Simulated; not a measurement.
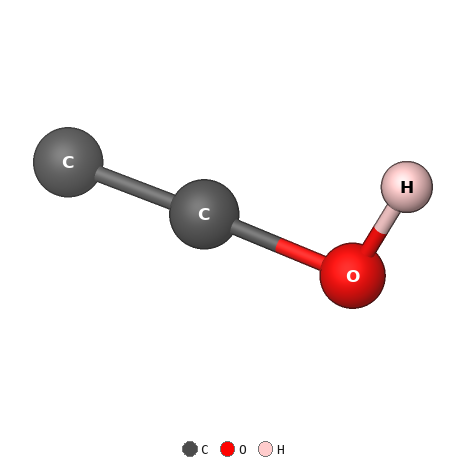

State: charge −1, singlet. The geometry was computed by an optimisation with PBE0-D4/def2-TZVPD. No frequency run is at hand to confirm it as a minimum. Method: RKS PBE0-D4/def2-TZVPPD.

Predict the main results.

The species is C2HO(-).
- HOMO energy (Kohn–Sham orbital): −0.16 eV

Time and hardware: the PBE0-D4/def2-TZVPPD run behind this (4 atoms in its input) took 0.7 s (wall time) on 2 threads of Arm Neoverse V2. The host was shared, so the time is rough. The program was a development build.
